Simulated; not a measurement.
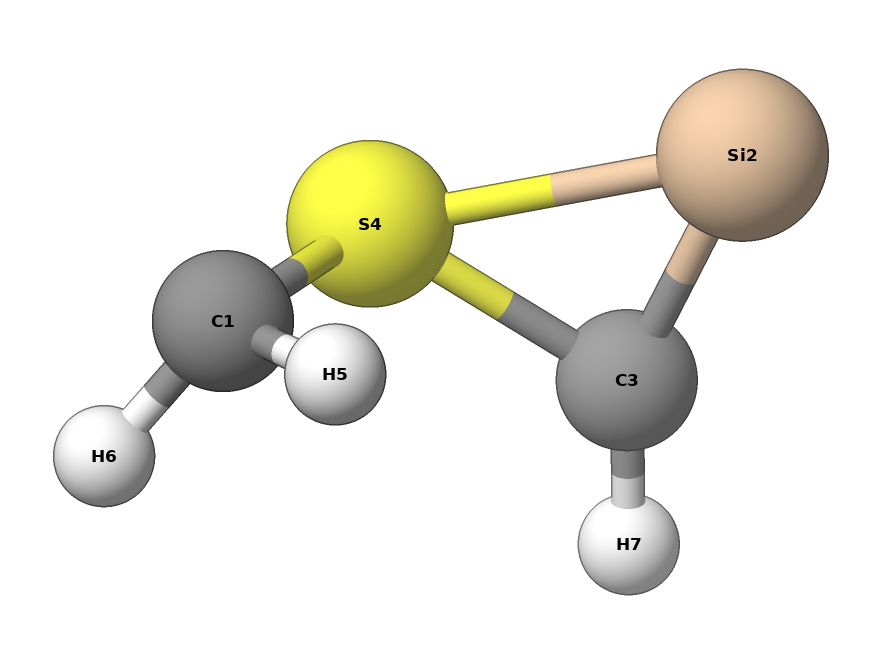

Numbered structure. The species has charge −1 and is a spin singlet. The geometry was computed by an optimisation with PBE0-D4/def2-TZVPD. No frequency run is at hand to confirm it as a minimum.

Give these bond angles: S4–C1–H5, S4–C1–H6, H5–C1–H6, C3–Si2–S4, Si2–C3–S4, Si2–C3–H7, S4–C3–H7, C1–S4–Si2, C1–S4–C3, Si2–S4–C3.

```csv
angle,degrees
S4–C1–H5,112.8
S4–C1–H6,110.4
H5–C1–H6,112.0
C3–Si2–S4,51.9
Si2–C3–S4,79.6
Si2–C3–H7,155.4
S4–C3–H7,124.5
C1–S4–Si2,112.6
C1–S4–C3,115.9
Si2–S4–C3,48.4
```

Time and hardware: the PBE0-D4/def2-TZVPD run behind this (7 atoms in its input) took 95 s of wall time on 2 threads of Arm Neoverse V2. The host was shared with other jobs. The program was a development build.
